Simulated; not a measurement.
**CH₅AlF₂: nudged elastic band**

- system: CH₅AlF₂
- method: RKS r2SCAN/def2-SVP

One setting was made poor on purpose. It belongs to a series of runs on one base structure; here: band between the two ends.

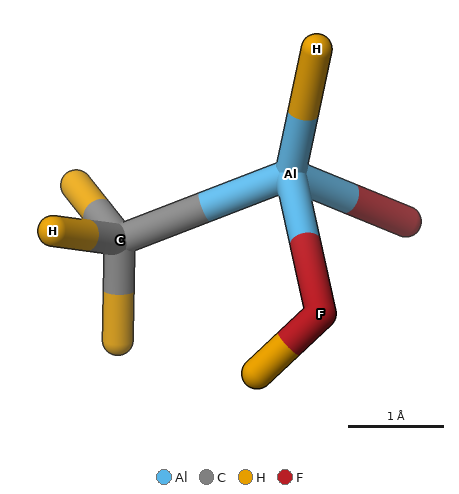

*The structure as given in the input (stick view, seen at a tilt). Sticks mark near contacts.*

Bond lengths as drawn: Al–C 1.96 Å, Al–F 1.68 to 2.06 Å, Al–H 1.58 Å, C–H 1.10 to 1.11 Å and F–H 0.94 Å.

The input
```yaml
crystal:
  periodic: [false, false, false]
  atoms:
    - { symbol: Al, position_ang: [0.055328, -0.070219, 0.275684] }
    - { symbol: C, position_ang: [0.034721, 0.188397, 2.220016] }
    - { symbol: H, position_ang: [-0.891962, -0.156447, 2.715966] }
    - { symbol: H, position_ang: [0.891754, -0.279046, 2.736945] }
    - { symbol: H, position_ang: [0.0989, 1.266244, 2.455188] }
    - { symbol: H, position_ang: [1.36728, -0.009855, -0.607771] }
    - { symbol: F, position_ang: [-1.397715, 0.206373, -0.518886] }
    - { symbol: F, position_ang: [-0.207458, -2.106617, 0.492517] }
    - { symbol: H, position_ang: [-0.493749, -2.19853, 1.380542] }
basis:
  gaussian: { orbitals: def2-SVP }
hamiltonian:
  xc: r2scan
neb:
  order_check: false
  images: 2
  f_tol: 0.05
  max_iterations: 60
  climbing: true
  final_atoms:
    - { symbol: Al, position_ang: [-0.02523234, -0.51305178, -0.16825323] }
    - { symbol: C, position_ang: [-0.05190932, -0.19391024, 2.43246741] }
    - { symbol: H, position_ang: [-1.00401256, -0.02635076, 2.95096222] }
    - { symbol: H, position_ang: [0.7823369, -0.26169276, 3.14139353] }
    - { symbol: H, position_ang: [0.133147, 0.67644259, 1.78231315] }
    - { symbol: H, position_ang: [1.37036122, 0.12023153, -0.48827618] }
    - { symbol: F, position_ang: [-1.42379804, 0.377556, -0.30562086] }
    - { symbol: F, position_ang: [-0.20280433, -2.17239594, -0.10758033] }
    - { symbol: H, position_ang: [-0.12098952, -1.16652864, 1.91279528] }
  initial_path:
    images:
      - { positions_ang: [[0.055328, -0.070219, 0.275684], [0.034721, 0.188397, 2.220016], [-0.891962, -0.156447, 2.715966], [0.891754, -0.279046, 2.736945], [0.0989, 1.266244, 2.455188], [1.36728, -0.009855, -0.607771], [-1.397715, 0.206373, -0.518886], [-0.207458, -2.106617, 0.492517], [-0.493749, -2.19853, 1.380542]] }
      - { positions_ang: [[0.01961955, -0.03392938, 0.08904286], [0.00812034, 0.07235731, 2.2836829], [-0.96675986, -0.24920882, 2.69671047], [0.80740446, -0.55141869, 2.71062858], [0.17967444, 1.11584032, 2.60066086], [1.35914243, -0.01554217, -0.72276464], [-1.43868905, 0.04551866, -0.74194758], [-0.23225675, -1.95558604, 0.5953374], [-0.27915655, -1.58773118, 1.63885016]] }
      - { positions_ang: [[-0.0072339, -0.18154031, -0.05893621], [-0.02075644, -0.05507844, 2.35450003], [-1.00411004, -0.20584341, 2.77504254], [0.77093209, -0.54563427, 2.84544476], [0.1910901, 0.91923985, 2.37636925], [1.36016951, 0.02782, -0.68293303], [-1.4473834, 0.10257966, -0.6708592], [-0.23070553, -1.97751235, 0.39530495], [-0.15490339, -1.24373073, 1.81626792]] }
      - { positions_ang: [[-0.02523234, -0.51305178, -0.16825323], [-0.05190932, -0.19391024, 2.43246741], [-1.00401256, -0.02635076, 2.95096222], [0.7823369, -0.26169276, 3.14139353], [0.133147, 0.67644259, 1.78231315], [1.37036122, 0.12023153, -0.48827618], [-1.42379804, 0.377556, -0.30562086], [-0.20280433, -2.17239594, -0.10758033], [-0.12098952, -1.16652864, 1.91279528]] }
```

Launched with:
```bash
dft run input.yaml --threads 2 --pin off --max-ram 3072MiB --backend cpu --events-out ev --progress --plain --runs-dir out
```

Output
```
Engine: dft, x86_64-unknown-linux-gnu
Functional definition: r2SCAN
  parameter k0 = 0.174
  parameter k1 = 0.065
  parameter a1 = 4.9479
  exchange = r2scan_x(k0 = k0, k1 = k1, a1 = a1)
  correlation = r2scan_c
937 factors; their error is unknown
mean field evaluation 1: about -13132.4314 eV, gradient 6.3e1 eV
mean field evaluation 2: about -13123.3625 eV, gradient 9.0e1 eV
mean field evaluation 4: about -13140.6464 eV, gradient 4.5e0 eV
mean field evaluation 8: about -13140.6940 eV, gradient 8.0e-2 eV
mean field evaluation 16: about -13140.6473 eV, gradient 3.7e-5 eV
mean field -13140.64733809 eV, -482.9098826240 hartree, gradient 3.7e-5 eV, S^2 0.000000; 0 other end points of the search recorded, 0 dependent functions left out
the calculation of the forces begins
reference -13140.64734995 eV, -482.9098830600 hartree; 21, 21 occupied and 64, 64 virtual orbitals, 937 factors
937 factors; their error is unknown
mean field -13142.25199852 eV, -482.9688528074 hartree, gradient 2.0e-5 eV, S^2 0.000000; 0 other end points of the search recorded, 0 dependent functions left out
[... from here on the field's lines of each further geometry are left out, up to the last ...]
NEB iter   1: max|band force component| = 6.458e0 eV/Å  barrier→ = 0.9873 eV  barrier← = 2.5919 eV  Δτ_max = 0.2000 Å  (103 SCF iters)
NEB iter   2: max|band force component| = 3.003e0 eV/Å  barrier→ = 0.1760 eV  barrier← = 1.7806 eV  Δτ_max = 0.2000 Å  (68 SCF iters)
NEB iter   3: max|band force component| = 9.239e-1 eV/Å  barrier→ = 0.1316 eV  barrier← = 1.7363 eV  Δτ_max = 0.0992 Å  (62 SCF iters)
NEB iter   4: max|band force component| = 2.552e-1 eV/Å  barrier→ = 0.0798 eV  barrier← = 1.6845 eV  CI = image 1  Δτ_max = 0.0443 Å  (58 SCF iters)
NEB iter   5: max|band force component| = 1.244e-1 eV/Å  barrier→ = 0.0802 eV  barrier← = 1.6849 eV  CI = image 1  Δτ_max = 0.0322 Å  (55 SCF iters)
NEB iter   6: max|band force component| = 8.159e-2 eV/Å  barrier→ = 0.0786 eV  barrier← = 1.6833 eV  CI = image 1  Δτ_max = 0.0220 Å  (57 SCF iters)
the calculation of the forces begins
reference -13141.79822444 eV, -482.9521769174 hartree; 21, 21 occupied and 64, 64 virtual orbitals, 937 factors
937 factors; their error is unknown
mean field -13140.56986918 eV, -482.9070356941 hartree, gradient 1.0e-5 eV, S^2 0.000000; 1 other end points of the search recorded, 0 dependent functions left out
the calculation of the forces begins
reference -13140.56988095 eV, -482.9070361267 hartree; 21, 21 occupied and 64, 64 virtual orbitals, 937 factors
NEB iter   7: max|band force component| = 2.999e-2 eV/Å  barrier→ = 0.0775 eV  barrier← = 1.6821 eV  CI = image 1  Δτ_max = 0.0000 Å  (111 SCF iters)
```

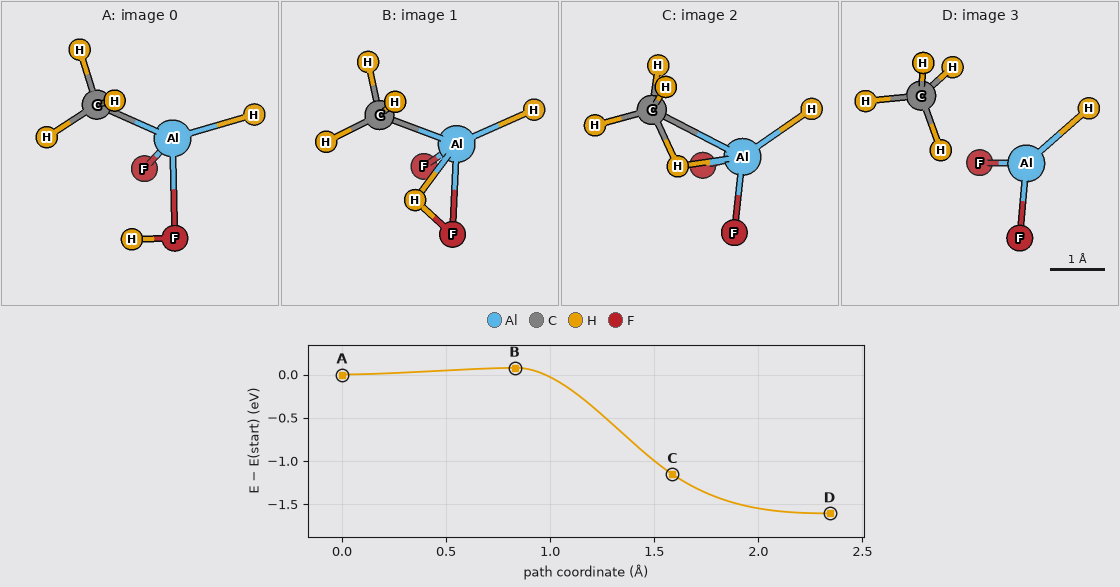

*Images of the last band (counted from 0; ball-and-stick, seen at a tilt) above the energy along the path; the line is a cubic interpolation that uses the forces.*

The highest image is number 1, 0.077 eV above the start and 1.682 eV above the end (the climbing image); the end lies 1.605 eV below the start. The path is 2.34 Å long. The band converged in 7 iterations.

```
Total energy: -13140.56988095 eV, -482.9070361267 hartree
Atom 0 at     0.021547    -0.182739     0.185980 Å, force     0.026303     0.006285     0.004454 eV/Å
Atom 1 at    -0.013945    -0.042349     2.204209 Å, force     0.016815     0.022273    -0.001332 eV/Å
Atom 2 at    -0.928142    -0.262877     2.783316 Å, force    -0.002523    -0.004165     0.006800 eV/Å
Atom 3 at     0.859798    -0.381648     2.786640 Å, force     0.001190     0.000037    -0.011293 eV/Å
Atom 4 at     0.050890     1.064503     2.233172 Å, force    -0.019215    -0.000672     0.001334 eV/Å
Atom 5 at     1.382345     0.005527    -0.581922 Å, force     0.001060    -0.000927    -0.003430 eV/Å
Atom 6 at    -1.403202     0.297217    -0.543286 Å, force    -0.003238    -0.002654     0.002384 eV/Å
Atom 7 at    -0.267197    -2.083643     0.601291 Å, force    -0.010664     0.011929     0.006443 eV/Å
Atom 8 at    -0.244996    -1.573690     1.480801 Å, force    -0.009728    -0.032106    -0.005361 eV/Å
Dipole moment:     0.184656    -0.117534     0.527269 e Å
this run last wrote the band of iteration 7 to [file]
```

The last band as extended XYZ (Å, eV, eV/Å)
```
9
Properties=species:S:1:pos:R:3:forces:R:3 image=0 energy=-13140.64734
Al    0.0553   -0.0702    0.2757    0.0085  -0.0008   0.0000
C     0.0347    0.1884    2.2200   -0.0004   0.0240  -0.0193
H    -0.8920   -0.1564    2.7160   -0.0028  -0.0074   0.0030
H     0.8918   -0.2790    2.7369    0.0040  -0.0050   0.0102
H     0.0989    1.2662    2.4552    0.0009  -0.0047   0.0092
H     1.3673   -0.0099   -0.6078    0.0014  -0.0046  -0.0001
F    -1.3977    0.2064   -0.5189   -0.0128   0.0029  -0.0039
F    -0.2075   -2.1066    0.4925    0.0059   0.0021  -0.0077
H    -0.4937   -2.1985    1.3805   -0.0046  -0.0066   0.0087
9
Properties=species:S:1:pos:R:3:forces:R:3 image=1 energy=-13140.56987
Al    0.0215   -0.1827    0.1860    0.0263   0.0063   0.0045
C    -0.0139   -0.0423    2.2042    0.0168   0.0223  -0.0013
H    -0.9281   -0.2629    2.7833   -0.0025  -0.0042   0.0068
H     0.8598   -0.3816    2.7866    0.0012   0.0000  -0.0113
H     0.0509    1.0645    2.2332   -0.0192  -0.0007   0.0013
H     1.3823    0.0055   -0.5819    0.0011  -0.0009  -0.0034
F    -1.4032    0.2972   -0.5433   -0.0032  -0.0027   0.0024
F    -0.2672   -2.0836    0.6013   -0.0107   0.0119   0.0064
H    -0.2450   -1.5737    1.4808   -0.0097  -0.0321  -0.0054
9
Properties=species:S:1:pos:R:3:forces:R:3 image=2 energy=-13141.79821
Al   -0.0027   -0.4143    0.0036   -0.0727  -0.5898  -0.4918
C    -0.0500   -0.1832    2.3196   -0.0636  -0.3741   0.2916
H    -0.9581   -0.2417    2.9250   -0.0518   0.0866   0.3962
H     0.8546   -0.3871    2.9003    0.0185   0.0111   0.2843
H     0.0198    0.8794    2.0054   -0.0600  -0.4628  -0.6251
H     1.3985    0.0596   -0.5157    0.0188   0.0944   0.1484
F    -1.3927    0.3528   -0.4977   -0.0037   0.1243   0.1391
F    -0.2347   -2.0853    0.3189    0.0520  -0.0240  -0.7108
H    -0.1777   -1.1398    1.6907    0.1624   1.1344   0.5681
9
Properties=species:S:1:pos:R:3:forces:R:3 image=3 energy=-13142.25200
Al   -0.0252   -0.5131   -0.1683   -0.0157  -0.0004   0.0070
C    -0.0519   -0.1939    2.4325   -0.0002   0.0289  -0.0027
H    -1.0040   -0.0264    2.9510    0.0051  -0.0034  -0.0024
H     0.7823   -0.2617    3.1414    0.0025  -0.0115   0.0092
H     0.1331    0.6764    1.7823    0.0001  -0.0081  -0.0082
H     1.3704    0.1202   -0.4883   -0.0019   0.0039   0.0032
F    -1.4238    0.3776   -0.3056    0.0084  -0.0054  -0.0051
F    -0.2028   -2.1724   -0.1076    0.0030   0.0024  -0.0081
H    -0.1210   -1.1665    1.9128   -0.0012  -0.0066   0.0070
```

Key numbers

| quantity | value |
| --- | --- |
| outcome | converged |
| highest image above the start | 0.077 eV |
| highest image above the end | 1.682 eV |
| hardware | 2 threads of Intel Xeon (Granite Rapids), 32 GiB of memory available, shared host |
| wall time | 18 s (CPU time 35 s) |
| peak memory | 0.15 GiB |

Remarks

A deliberately poor setting: few images. Whether the highest image is a saddle point, and of what order, was not checked.
